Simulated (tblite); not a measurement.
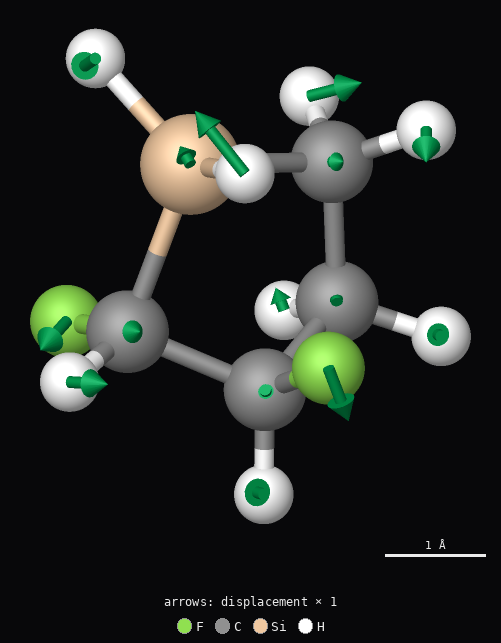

This is a relaxation of C4H8F2Si. The starting structure is drawn; green arrows show the displacements, at their true length. The two geometries are superimposed by the best rigid fit.

Style: ball-and-stick. Shown at a tilt.

Method: tblite 0.8.0, GFN2-xTB geometry optimisation, gas phase. 

> Describe the change and its energy.

The largest move after the best rigid fit is that of an H atom, 0.81 Å. By element the largest moves are H 0.81 Å, F 0.65 Å, C 0.26 Å, Si 0.25 Å. Some distances before and after: F–Si 2.532 → 3.278 Å, C–Si 1.885 → 1.929 Å, C–Si 1.870 → 1.907 Å, C–C 1.506 → 1.533 Å. Bond angles that change, for instance: C–C–Si 94.3° → 105.1°, F–C–H 115.3° → 105.9°, C–Si–H 108.1° → 114.2°. Among other motions, torsion angles change about C–Si by about 35°, C–Si by about 30°, C–C by about 25°. After 68 geometry steps the energy has fallen by 48.5 kJ/mol. The run took 0.66 s on 1 thread of Arm Neoverse N1, with other jobs on the host.
